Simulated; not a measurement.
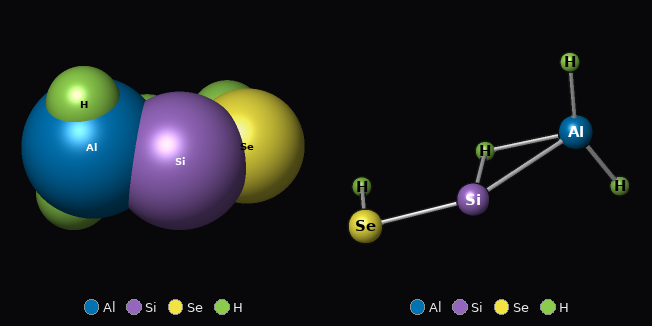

The same structure drawn twice, from different directions.

State: charge +1, singlet. The computed structure is the end point of a PBE0-D4/def2-TZVP optimisation. No frequency run is at hand to confirm it as a minimum.

> Count the atoms of each element.

AlH4SeSi(+), 7 atoms: 1 aluminium, 4 hydrogen, 1 selenium and 1 silicon.

> Give the symmetry (Schoenflies symbol).

Cs.

> How many bonds of each kind are drawn?

3 Al–H, 1 Al–Si, 1 Se–Si, 1 Se–H, 1 Si–H. Sticks follow a distance rule.

> How many atoms are distinct by symmetry?

6: 1 Al, 1 Si, 1 Se, 1 H, 2 H, 1 H.

Timing: the PBE0-D4/def2-TZVP run behind this (7 atoms in its input) took 21 s of wall time on 2 threads of Arm Neoverse V1. The host was shared, and the program was a development build.
